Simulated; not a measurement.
# Density of states of amorphous Si by PBEsol, PBE and r²SCAN

Amorphous Si. The cell has 72 atoms. It was melted and quenched with a classical force field, then relaxed with PBE. The same atoms were then run with PBEsol, PBE and r²SCAN, each at the Γ point alone. Each curve has its zero at its own highest filled level.

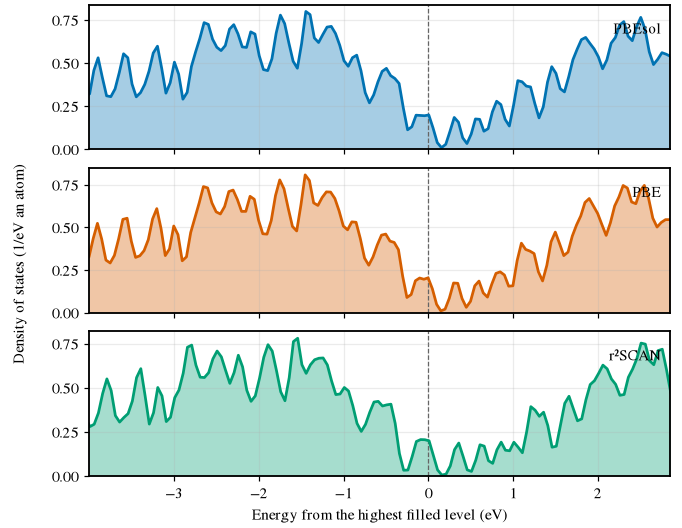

| functional | gap (eV) |
| --- | --- |
| PBEsol | 0.32 |
| PBE | 0.32 |
| r²SCAN | 0.35 |

From PBEsol to r²SCAN the gap grows by 0.03 eV, from 0.32 to 0.35 eV.

Values given without a source come from calculations.

Measured cost of the runs behind these results (SCF and DOS, Si, 72 atoms, k-mesh 1×1×1), all on 4 threads of Intel Xeon Platinum 8488C (Sapphire Rapids), shared host:

| level | cutoff | wall time |
| --- | --- | --- |
| PBE | 420 eV | 9.3 s |
| r2SCAN | 500 eV | 28 s |
| PBEsol | 420 eV | 7.6 s |
